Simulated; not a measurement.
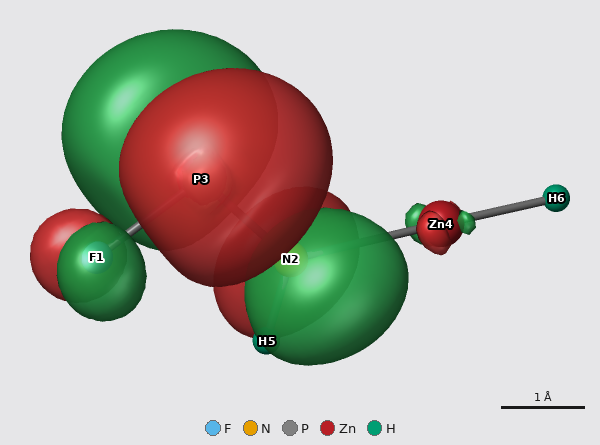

The picture shows: FH2NPZn (SMILES F/P=[NH+]/[ZnH]) (charge +1). The LUMO at ±0.08 Å⁻³ᐟ² (green and red are the two phases), seen at a tilt.

Geometry: BLYP-D3(BJ)/def2-SVP.

These are results of isolated molecule in a Gaussian basis; Kohn-Sham density functional theory, functional PBE0, not measurements.

```yaml
atoms:
  - { symbol: F, position_ang: [-0.4178, 3.3785, -1.9918] }
  - { symbol: N, position_ang: [-0.4532, 1.5708, -0.2131] }
  - { symbol: P, position_ang: [-0.4233, 1.7870, -1.8127] }
  - { symbol: Zn, position_ang: [-0.4743, -0.1236, 0.8088] }
  - { symbol: H, position_ang: [-0.4630, 2.4292, 0.3751] }
  - { symbol: H, position_ang: [-0.4907, -1.4101, 1.6020] }
```

**What is the character of this orbital?**

It lies mainly on P3 (about 70 %), N2 (about 20 %) and F1 (about 5 %); it changes sign across the molecular plane (π type). Its energy is −8.61 eV.

Timing: the run behind this (6 atoms in its input) took 4.2 s on 2 threads of Intel Xeon Platinum 8375C (Ice Lake). The command was `dft run input.yaml --threads 2 --pin off --max-ram 4350MiB --events-out events.jsonl --progress --plain --runs-dir runs`. The host was shared, and the program was a development build.
